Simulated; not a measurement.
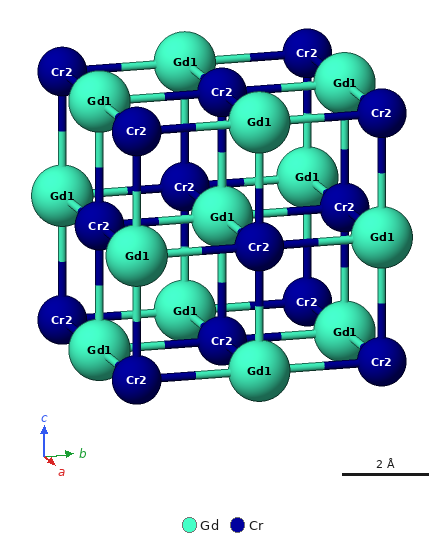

Figure 1. The input geometry (ball-and-stick view of the cell 4 times as large as that of the calculation, set on its symmetry axes, seen slightly off an axis; atoms are numbered from 1 in the order of the input). An atom can appear more than once, as a periodic image.

**GdCr: geometry relaxation (part 1 of 3)**

GdCr (2 atoms in the cell), computed with DFT PBE, scalar-relativistic, plane waves, PAW, spin-polarised.

The structure was made by a generator, so it may or may not be a known phase. Figures and captions count atoms from 1; the log counts them from 0 in places.

## Log
```
Warning: where an SCF of this run starts from atoms to list the orders of its open shells, Gd (site 0, from 0) starts with 6.64 μB on its 4f shell and 0.64 μB on its 5d shell, in the place of the 7.78 μB that the deck gives it: its open shells can hold no more by Hund's first rule. To start from spheres of the given moment, type scf.initial_density.shell_occupations: []
Gd: projections on atomic orbitals take those of the free atom [Kr 4d10] 4f7 5s2 5p6 5d1 6s2, of charge +0.00 (hamiltonian.pseudopotentials.projection_atoms); the dataset's partial waves leave at most 2.5e-4 of an orbital's norm unspanned inside its sphere
Engine: dft, x86_64-unknown-linux-gnu
Pseudopotentials: kind: paw
Pseudopotential: Gd, paw, valence charge 18, recommended cutoff 420 eV (normal), Gd.paw
Pseudopotential: Cr, paw, valence charge 14, recommended cutoff 420 eV (normal), Cr.paw
Functional definition: PBE
  parameter kappa = 0.804
  parameter beta = 0.06672455060314922
  exchange = pbe_x(kappa = kappa, mu = beta*pi^2/3)
  correlation = pbe_c(beta = beta)
Crystal: 2 atoms, lattice volume = 53.831 Å³
Basis set: ecut = 420 eV, 1067 PW (Γ), exchange–correlation on 60×60×60 points (8 copies of the dense FFT grid, shifted against one another)
Bands: 27, of which v1, the nominal top of the filled ones, is band 16 counted from 1 (15 counted from 0)
Symmetry: 48 space group operations
Space group: Fm-3m (ITA 225), of the structure as read, at distance tolerance 3.8e-5 Å
Magnetic group: BNS 225.116 (UNI 1618), of the structure as read, at distance tolerance 3.8e-5 Å
k-points: 145 of 4096
Non-local potential: Gd, projectors of the file, l = 0: 3, l = 1: 2, l = 2: 2, l = 3: 3
Non-local potential: Cr, projectors of the file, l = 0: 3, l = 1: 2, l = 2: 3, l = 3: 1
PAW form: soft (Blöchl's): semilocal exchange-correlation on the pseudo side does not see the compensation charge
PAW one-centre angular grid: Gd, 590 points (default); XC on 64 Gauss nodes
PAW one-centre angular grid: Cr, 590 points (default); XC on 64 Gauss nodes
Initial density: superposition of atomic densities (chi_scale 0.1, normalization cell)
Starting moments: Σ|m| = 11.95 μB on 2 of 2 sites
Initial wavefunctions: pseudopotential atomic-orbital guess
Functional: x = pbe(κ = 0.804, μ = 0.2195149727645171), c = pbe(β = 0.06672455060314922)
SCF iter   1: F=—  HF=-12707.964255 eV  |F-HF|=—  |Δ(HF+E_count)|=         —  Δρ=4.31e-2 (↑4.31e-2 ↓2.96e-2)  dr2=2.46e0  dr2_m=1.93e-1  M=11.232 μB ∫|m|=11.242 μB  β_m=0.30  ethr=3.10e-3  ⟨swp⟩=4.5  Hψ=26663  notcnv=0
Mixer restart at iter 1: flushing history
preconditioner: auto → Kerker (q_TF=auto, 2.502 Å⁻¹)  [metal: Δε(μ)=0.009 eV  Ē_g=10.048 eV  σ=0.100 eV  W_gap=0.05  n_scr=14 (ndim 8)  ℏωp=23.7 eV  f_vac=0.000  D(μ)=3.86/eV (n_scr^D=50)]
spin=Collinear: Kerker preconditioning applied to the charge; magnetization (m = ρ↑ − ρ↓) channel mixes plain (no charge-response kernel on spin).
SCF iter   2: F=—  HF=-12707.898739 eV  |F-HF|=—  |Δ(HF+E_count)|=   6.55e-2  Δρ=2.37e-2 (↑1.45e-2 ↓2.37e-2)  dr2=6.13e-1  dr2_m=8.46e-2  M=11.279 μB ∫|m|=11.298 μB  β_m=0.43  ethr=3.10e-3  ⟨swp⟩=2.3  Hψ=13787  notcnv=0  defer=460
SCF iter   3: F=—  HF=-12707.964864 eV  |F-HF|=—  |Δ(HF+E_count)|=   6.61e-2  Δρ=1.53e-2 (↑7.63e-3 ↓1.53e-2)  dr2=1.22e-1  dr2_m=4.75e-2  M=11.305 μB ∫|m|=11.347 μB  β_m=0.66  ethr=1.92e-3  ⟨swp⟩=2.1  Hψ=11732  notcnv=0  defer=476
SCF iter   4: F=—  HF=-12708.062876 eV  |F-HF|=—  |Δ(HF+E_count)|=         —  Δρ=5.47e-3 (↑5.47e-3 ↓4.59e-3)  dr2=5.73e-2  dr2_m=4.39e-3  M=11.341 μB ∫|m|=11.427 μB  β_m=0.72  ethr=3.81e-4  ⟨swp⟩=2.4  Hψ=15933  notcnv=0  defer=473
Mixer restart at iter 4: flushing history
SCF iter   5: F=—  HF=-12708.065530 eV  |F-HF|=—  |Δ(HF+E_count)|=   2.65e-3  Δρ=3.78e-3 (↑3.78e-3 ↓1.94e-3)  dr2=6.54e-3  dr2_m=2.49e-3  M=11.318 μB ∫|m|=11.405 μB  β_m=0.68  ethr=1.79e-4  ⟨swp⟩=2.5  Hψ=14190  notcnv=0  defer=470
SCF iter   6: F=—  HF=-12708.062829 eV  |F-HF|=—  |Δ(HF+E_count)|=   2.70e-3  Δρ=1.52e-3 (↑9.59e-4 ↓1.52e-3)  dr2=4.74e-3  dr2_m=2.34e-4  M=11.330 μB ∫|m|=11.417 μB  β_m=0.72  ethr=2.04e-5  ⟨swp⟩=2.0  Hψ=15402  notcnv=0  defer=466
SCF iter   7: F=—  HF=-12708.062544 eV  |F-HF|=—  |Δ(HF+E_count)|=   2.85e-4  Δρ=4.91e-4 (↑4.91e-4 ↓4.70e-4)  dr2=4.87e-4  dr2_m=3.77e-5  M=11.325 μB ∫|m|=11.412 μB  β_m=0.85  ethr=1.48e-5  ⟨swp⟩=2.3  Hψ=11909  notcnv=0  defer=466
SCF iter   8: F=—  HF=-12708.062515 eV  |F-HF|=—  |Δ(HF+E_count)|=   2.83e-5  Δρ=2.12e-4 (↑1.59e-4 ↓2.12e-4)  dr2=1.26e-4  dr2_m=2.78e-6  M=11.326 μB ∫|m|=11.413 μB  β_m=0.93  ethr=1.52e-6  ⟨swp⟩=2.2  Hψ=11299  notcnv=0  defer=466
SCF iter   9: F=—  HF=-12708.062503 eV  |F-HF|=—  |Δ(HF+E_count)|=   1.21e-5  Δρ=1.78e-4 (↑1.78e-4 ↓6.57e-5)  dr2=2.63e-5  dr2_m=2.42e-6  M=11.325 μB ∫|m|=11.412 μB  β_m=0.82  ethr=3.95e-7  ⟨swp⟩=2.0  Hψ=12189  notcnv=0  defer=466
SCF iter  10: F=—  HF=-12708.062499 eV  |F-HF|=—  |Δ(HF+E_count)|=   4.64e-6  Δρ=7.12e-5 (↑7.12e-5 ↓3.63e-5)  dr2=2.75e-6  dr2_m=8.95e-7  M=11.324 μB ∫|m|=11.411 μB  β_m=0.90  ethr=8.23e-8  ⟨swp⟩=2.0  Hψ=12053  notcnv=0  defer=466
SCF iter  11: F=—  HF=-12716.941240 eV  |F-HF|=—  |Δ(HF+E_count)|=         —  Δρ=2.97e-1 (↑2.97e-1 ↓2.81e-1)  dr2=1.73e-1  dr2_m=4.12e1  M=4.040 μB ∫|m|=10.186 μB  β_m=1.00  ethr=8.58e-9  ⟨swp⟩=2.7  Hψ=12209  notcnv=0  defer=466
Mixer restart at iter 11: flushing history
SCF iter  12: F=—  HF=-12708.439648 eV  |F-HF|=—  |Δ(HF+E_count)|=    8.50e0  Δρ=6.02e-2 (↑1.74e-2 ↓6.02e-2)  dr2=1.02e0  dr2_m=7.11e-1  M=3.259 μB ∫|m|=11.106 μB  β_m=0.90  ethr=1.56e-4  ⟨swp⟩=3.6  Hψ=20857  notcnv=0  defer=466
SCF iter  13: F=—  HF=-12708.429512 eV  |F-HF|=—  |Δ(HF+E_count)|=   1.01e-2  Δρ=4.42e-2 (↑9.06e-3 ↓4.42e-2)  dr2=1.15e0  dr2_m=1.71e-1  M=3.384 μB ∫|m|=10.822 μB  β_m=0.71  ethr=1.56e-4  ⟨swp⟩=3.2  Hψ=20850  notcnv=0  defer=630
SCF iter  14: F=—  HF=-12708.225839 eV  |F-HF|=—  |Δ(HF+E_count)|=   2.04e-1  Δρ=5.73e-3 (↑4.03e-3 ↓5.73e-3)  dr2=3.50e-2  dr2_m=2.20e-3  M=3.217 μB ∫|m|=11.031 μB  β_m=0.85  ethr=1.56e-4  ⟨swp⟩=2.9  Hψ=17271  notcnv=0  defer=603
SCF iter  15: F=—  HF=-12708.235726 eV  |F-HF|=—  |Δ(HF+E_count)|=   9.89e-3  Δρ=2.89e-3 (↑1.71e-3 ↓2.89e-3)  dr2=1.11e-2  dr2_m=4.28e-4  M=3.142 μB ∫|m|=11.074 μB  β_m=0.71  ethr=1.09e-4  ⟨swp⟩=2.5  Hψ=14607  notcnv=0  defer=615
SCF iter  16: F=—  HF=-12708.235695 eV  |F-HF|=—  |Δ(HF+E_count)|=   3.10e-5  Δρ=1.04e-3 (↑4.85e-4 ↓1.04e-3)  dr2=1.30e-3  dr2_m=1.38e-4  M=3.113 μB ∫|m|=11.093 μB  β_m=0.82  ethr=3.46e-5  ⟨swp⟩=2.1  Hψ=12775  notcnv=0  defer=622
SCF iter  17: F=—  HF=-12708.235687 eV  |F-HF|=—  |Δ(HF+E_count)|=   8.08e-6  Δρ=5.50e-4 (↑1.52e-4 ↓5.50e-4)  dr2=2.25e-4  dr2_m=2.41e-5  M=3.085 μB ∫|m|=11.101 μB  β_m=0.91  ethr=4.05e-6  ⟨swp⟩=2.6  Hψ=11463  notcnv=0  defer=626
SCF iter  18: F=—  HF=-12708.235795 eV  |F-HF|=—  |Δ(HF+E_count)|=   1.08e-4  Δρ=1.33e-4 (↑7.53e-5 ↓1.33e-4)  dr2=1.85e-5  dr2_m=8.30e-7  M=3.087 μB ∫|m|=11.100 μB  β_m=0.96  ethr=7.03e-7  ⟨swp⟩=2.4  Hψ=10755  notcnv=0  defer=626
SCF iter  19: F=—  HF=-12708.235801 eV  |F-HF|=—  |Δ(HF+E_count)|=   6.14e-6  Δρ=2.24e-5 (↑2.24e-5 ↓2.20e-5)  dr2=5.41e-7  dr2_m=1.37e-7  M=3.087 μB ∫|m|=11.099 μB  β_m=0.98  ethr=5.79e-8  ⟨swp⟩=2.0  Hψ=11623  notcnv=0  defer=626
SCF iter  20: F=—  HF=-12708.235802 eV  |F-HF|=—  |Δ(HF+E_count)|=   8.76e-7  Δρ=6.33e-6 (↑5.31e-6 ↓6.33e-6)  dr2=2.90e-8  dr2_m=1.07e-8  M=3.085 μB ∫|m|=11.099 μB  β_m=0.99  ethr=1.69e-9  ⟨swp⟩=2.5  Hψ=11817  notcnv=0  defer=625
SCF iter  21: F=-12708.235802 eV  HF=-12708.235802 eV  |F-HF|=3.03e-8  |Δ(HF+E_count)|=   1.04e-7  Δρ=6.71e-6 (↑1.61e-6 ↓6.71e-6)  dr2=3.59e-8  dr2_m=4.94e-9  M=3.085 μB ∫|m|=11.099 μB  ethr=9.07e-11  ⟨swp⟩=12.7  Hψ=51372  notcnv=0
SCF 1 converged in 21 iterations: F = -12708.235802 eV  dr2 = 3.59e-8
  greatest PAW one-centre occupation: 1.000 electrons in one spin orbital (limit 2), on the Cr atom at site 1 (counted from 0), in its partial waves of l = 0
relax step   1: F+E_penalty+E_count = -12708.23580190 eV  Δ(F+E_penalty+E_count) = +0.000e0 eV  max|allowed force component| = 3.918e-29 eV/Å  Δτ_max = 0.0000 Å  P = -0.944 GPa  Ω = 53.831 Å³  (21 SCF iters, dr2 threshold 1.00e-7 eV, accepted)
Crystal: 2 atoms, lattice volume = 52.435 Å³
Basis set: ecut = 420 eV, 965 PW (Γ), exchange–correlation on 60×60×60 points (8 copies of the dense FFT grid, shifted against one another)
Initial density: handed on by an earlier stage of this run
Starting moments: Σ|m| = 11.95 μB on 2 of 2 sites; this step starts from the density that it was given
Initial wavefunctions: those handed on with the density
iter 1 solved again at ethr=1.93e-5 eV; its pass at ethr=3.10e-3 eV (dr2=6.19e-3 eV) is discarded
SCF iter   1: F=—  HF=-12708.233575 eV  |F-HF|=—  |Δ(HF+E_count)|=         —  Δρ=5.18e-3 (↑4.74e-3 ↓5.18e-3)  dr2=5.99e-3  dr2_m=1.05e-2  M=3.217 μB ∫|m|=10.989 μB  β_m=0.30  ethr=1.93e-5  ⟨swp⟩=1.2  Hψ=36305  notcnv=0
preconditioner: auto → Kerker (q_TF=auto, 2.513 Å⁻¹)  [metal: Δε(μ)=0.004 eV  Ē_g=10.137 eV  σ=0.100 eV  W_gap=0.02  n_scr=14 (ndim 8)  ℏωp=24.1 eV  f_vac=0.000  D(μ)=2.58/eV (n_scr^D=14)]
spin=Collinear: Kerker preconditioning applied to the charge; magnetization (m = ρ↑ − ρ↓) channel mixes plain (no charge-response kernel on spin).
SCF iter   2: F=—  HF=-12708.235126 eV  |F-HF|=—  |Δ(HF+E_count)|=   1.55e-3  Δρ=3.83e-3 (↑3.83e-3 ↓3.74e-3)  dr2=1.80e-3  dr2_m=6.57e-3  M=3.196 μB ∫|m|=11.006 μB  β_m=0.57  ethr=1.87e-5  ⟨swp⟩=2.0  Hψ=10934  notcnv=0
SCF iter   3: F=—  HF=-12708.239744 eV  |F-HF|=—  |Δ(HF+E_count)|=   4.62e-3  Δρ=1.36e-3 (↑1.07e-3 ↓1.36e-3)  dr2=1.13e-4  dr2_m=6.85e-4  M=3.160 μB ∫|m|=11.034 μB  β_m=0.69  ethr=5.63e-6  ⟨swp⟩=2.2  Hψ=12240  notcnv=0
SCF iter   4: F=—  HF=-12708.240555 eV  |F-HF|=—  |Δ(HF+E_count)|=   8.11e-4  Δρ=3.24e-4 (↑3.22e-4 ↓3.24e-4)  dr2=8.57e-5  dr2_m=2.66e-5  M=3.148 μB ∫|m|=11.042 μB  β_m=0.65  ethr=3.53e-7  ⟨swp⟩=2.1  Hψ=13616  notcnv=0
SCF iter   5: F=—  HF=-12708.240582 eV  |F-HF|=—  |Δ(HF+E_count)|=   2.70e-5  Δρ=1.94e-4 (↑9.73e-5 ↓1.94e-4)  dr2=5.70e-5  dr2_m=3.82e-6  M=3.147 μB ∫|m|=11.042 μB  β_m=0.76  ethr=2.68e-7  ⟨swp⟩=2.1  Hψ=11099  notcnv=0
SCF iter   6: F=—  HF=-12708.240627 eV  |F-HF|=—  |Δ(HF+E_count)|=   4.46e-5  Δρ=8.72e-5 (↑7.18e-5 ↓8.72e-5)  dr2=9.81e-6  dr2_m=1.79e-6  M=3.146 μB ∫|m|=11.042 μB  β_m=0.88  ethr=1.78e-7  ⟨swp⟩=2.8  Hψ=12723  notcnv=0
SCF iter   7: F=—  HF=-12708.240626 eV  |F-HF|=—  |Δ(HF+E_count)|=   6.26e-7  Δρ=1.82e-5 (↑1.07e-5 ↓1.82e-5)  dr2=3.10e-7  dr2_m=2.66e-8  M=3.146 μB ∫|m|=11.042 μB  β_m=0.94  ethr=3.07e-8  ⟨swp⟩=2.7  Hψ=11316  notcnv=0
SCF iter   8: F=—  HF=-12708.240626 eV  |F-HF|=—  |Δ(HF+E_count)|=   5.42e-7  Δρ=7.86e-6 (↑3.90e-6 ↓7.86e-6)  dr2=2.44e-8  dr2_m=1.23e-8  M=3.146 μB ∫|m|=11.041 μB  β_m=0.97  ethr=9.68e-10  ⟨swp⟩=2.0  Hψ=12493  notcnv=0
SCF iter   9: F=-12708.240627 eV  HF=-12708.240627 eV  |F-HF|=4.67e-9  |Δ(HF+E_count)|=   7.51e-8  Δρ=2.11e-6 (↑1.60e-6 ↓2.11e-6)  dr2=5.85e-9  dr2_m=4.98e-10  M=3.145 μB ∫|m|=11.041 μB  ethr=7.61e-11  ⟨swp⟩=6.3  Hψ=43840  notcnv=0
the starting moments were not kept: 1 of 2 ended reversed and 1 kept their direction, counting a site from 0.1 μB. The largest reversed, site 1 (counted from 0, in the order of the report's site_moments_mub), started with +4.17 μB and closes at -3.7e0 μB in its sphere.
SCF 2 converged in 9 iterations: F = -12708.240627 eV  dr2 = 5.85e-9
relax step   2: F+E_penalty+E_count = -12708.24062657 eV  Δ(F+E_penalty+E_count) = -4.825e-3 eV  max|allowed force component| = 2.054e-29 eV/Å  Δτ_max = 0.0000 Å  P = -0.087 GPa  Ω = 52.435 Å³  energy of the carried Pulay correction = +2.759e-4 eV  (9 SCF iters, dr2 threshold 2.00e-7 eV, accepted)
Crystal: 2 atoms, lattice volume = 52.296 Å³
iter 1 solved again at ethr=1.94e-7 eV; its pass at ethr=3.10e-3 eV (dr2=6.20e-5 eV) is discarded
SCF iter   1: F=—  HF=-12708.240619 eV  |F-HF|=—  |Δ(HF+E_count)|=         —  Δρ=5.25e-4 (↑4.76e-4 ↓5.25e-4)  dr2=6.17e-5  dr2_m=1.07e-4  M=3.159 μB ∫|m|=11.030 μB  β_m=0.65  ethr=1.94e-7  ⟨swp⟩=2.1  Hψ=35345  notcnv=0
preconditioner: auto → Kerker (q_TF=auto, 2.514 Å⁻¹)  [metal: Δε(μ)=0.007 eV  Ē_g=10.166 eV  σ=0.100 eV  W_gap=0.04  n_scr=14 (ndim 8)  ℏωp=24.1 eV  f_vac=0.000  D(μ)=2.52/eV (n_scr^D=14)]
spin=Collinear: Kerker preconditioning applied to the charge; magnetization (m = ρ↑ − ρ↓) channel mixes plain (no charge-response kernel on spin).
SCF iter   2: F=—  HF=-12708.240662 eV  |F-HF|=—  |Δ(HF+E_count)|=   4.24e-5  Δρ=3.11e-4 (↑2.76e-4 ↓3.11e-4)  dr2=4.10e-6  dr2_m=3.93e-5  M=3.154 μB ∫|m|=11.034 μB  β_m=0.56  ethr=1.93e-7  ⟨swp⟩=2.0  Hψ=11322  notcnv=0
SCF iter   3: F=—  HF=-12708.240680 eV  |F-HF|=—  |Δ(HF+E_count)|=   1.82e-5  Δρ=1.52e-4 (↑1.34e-4 ↓1.52e-4)  dr2=8.56e-7  dr2_m=9.56e-6  M=3.153 μB ∫|m|=11.034 μB  β_m=0.76  ethr=1.28e-8  ⟨swp⟩=2.0  Hψ=12209  notcnv=0
SCF iter   4: F=—  HF=-12708.240690 eV  |F-HF|=—  |Δ(HF+E_count)|=   9.52e-6  Δρ=6.77e-5 (↑5.89e-5 ↓6.77e-5)  dr2=1.07e-6  dr2_m=1.58e-6  M=3.152 μB ∫|m|=11.035 μB  β_m=0.71  ethr=2.68e-9  ⟨swp⟩=2.1  Hψ=12604  notcnv=0
SCF iter   5: F=—  HF=-12708.240691 eV  |F-HF|=—  |Δ(HF+E_count)|=   1.30e-6  Δρ=2.77e-5 (↑1.06e-5 ↓2.77e-5)  dr2=5.80e-7  dr2_m=1.11e-7  M=3.152 μB ∫|m|=11.035 μB  β_m=0.75  ethr=2.68e-9  ⟨swp⟩=2.0  Hψ=11336  notcnv=0
SCF iter   6: F=—  HF=-12708.240691 eV  |F-HF|=—  |Δ(HF+E_count)|=   3.78e-7  Δρ=6.91e-6 (↑6.91e-6 ↓6.61e-6)  dr2=9.27e-8  dr2_m=1.05e-8  M=3.152 μB ∫|m|=11.035 μB  β_m=0.87  ethr=1.81e-9  ⟨swp⟩=2.4  Hψ=11856  notcnv=0
SCF iter   7: F=—  HF=-12708.240691 eV  |F-HF|=—  |Δ(HF+E_count)|=   3.23e-8  Δρ=1.54e-6 (↑1.25e-6 ↓1.54e-6)  dr2=4.87e-9  dr2_m=2.71e-10  M=3.152 μB ∫|m|=11.035 μB  β_m=0.94  ethr=2.90e-10  ⟨swp⟩=2.2  Hψ=10354  notcnv=0
SCF iter   8: F=-12708.240691 eV  HF=-12708.240691 eV  |F-HF|=1.10e-8  |Δ(HF+E_count)|=   3.18e-9  Δρ=3.38e-6 (↑1.08e-6 ↓3.38e-6)  dr2=1.18e-8  dr2_m=9.99e-10  M=3.152 μB ∫|m|=11.035 μB  ethr=1.52e-11  ⟨swp⟩=5.8  Hψ=39960  notcnv=0
the starting moments were not kept: 1 of 2 ended reversed and 1 kept their direction, counting a site from 0.1 μB. The largest reversed, site 1 (counted from 0, in the order of the report's site_moments_mub), started with +4.17 μB and closes at -3.7e0 μB in its sphere.
SCF 3 converged in 8 iterations: F = -12708.240691 eV  dr2 = 1.18e-8
relax step   3: F+E_penalty+E_count = -12708.24069122 eV  Δ(F+E_penalty+E_count) = -6.465e-5 eV  max|allowed force component| = 2.744e-29 eV/Å  Δτ_max = 0.0000 Å  P = +0.002 GPa  Ω = 52.296 Å³  energy of the carried Pulay correction = +3.036e-4 eV  (8 SCF iters, dr2 threshold 1.91e-8 eV, accepted)
Initial wavefunctions: pseudopotential atomic-orbital guess (no wavefunctions were taken with the density)
iter 1 solved again at ethr=9.34e-9 eV; its pass at ethr=3.10e-3 eV (dr2=2.99e-6 eV) is discarded
```

Time and hardware: the PBE cell relaxation behind this (2 atoms in its input) took 4.9 min of wall time on one thread of Intel Xeon at 2.5 GHz (Skylake/Cascade Lake), with a peak memory of 0.77 GiB. The command was `dft run input.yaml --threads 1 --pin off --max-ram 2560MiB --backend cpu --events-out ev --progress --plain --runs-dir out`. The host was shared, so the time is rough. The program was a development build.
